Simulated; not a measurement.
Single-point calculation, with input and output: AlNH2

- system: AlNH2
- method: SVWN5/def2-TZVPP, RKS

The geometry was optimised with wB97X-V/def2-SVP.

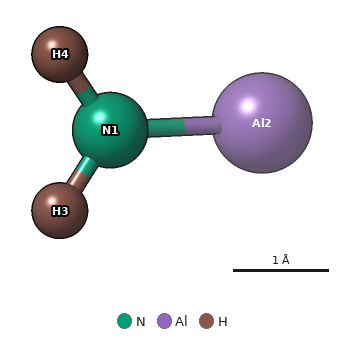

*The structure as given in the input (ball-and-stick view, seen at a tilt; atoms are numbered from 1 in the order of the input). Sticks mark near contacts.*

### Input file
```yaml
crystal:
  periodic: [false, false, false]
  atoms:
    - {symbol: N, position_ang: [-0.116784, -0.655292, 0.172707]}
    - {symbol: Al, position_ang: [0.856247, 0.859300, 0.122251]}
    - {symbol: H, position_ang: [0.139832, -1.516810, 0.654962]}
    - {symbol: H, position_ang: [-1.021095, -0.802199, -0.275921]}
basis:
  gaussian: {orbitals: def2-TZVPP}
hamiltonian: {xc: {name: SVWN5}}
```

Command:
```bash
dft run job.yaml --threads 1 --pin off --max-ram 3480MiB --events-out events.jsonl --progress --plain --runs-dir runs
```

### What the program printed
```
Functional definition: SVWN5
  name "SVWN5"
  exchange = slater_x
  correlation = vwn5_c
542 factors; their error is unknown
mean field evaluation 1: about -8067.7732 eV, gradient 7.9e1 eV
mean field evaluation 2: about -7994.3222 eV, gradient 1.5e2 eV
mean field evaluation 4: about -8079.3997 eV, gradient 8.8e0 eV
mean field evaluation 8: about -8079.6656 eV, gradient 1.7e-1 eV
mean field -8079.66568051 eV, -296.9222371646 hartree, gradient 4.8e-5 eV, S^2 0.000000; 0 other end points of the search recorded, 0 dependent functions left out
reference -8079.66570795 eV, -296.9222381729 hartree; 11, 11 occupied and 90, 90 virtual orbitals, 542 factors
Total energy: -8079.66570795 eV, -296.9222381729 hartree
```

### Results in brief

- outcome: converged
- total energy: −296.922238 hartree
- basis functions: 101
- SCF solution under orbital rotations: stable
- hardware: 1 thread of Arm Neoverse V2, 112 GiB of memory available, shared host
- wall time: 0.51 s
- peak memory: 0.09 GiB
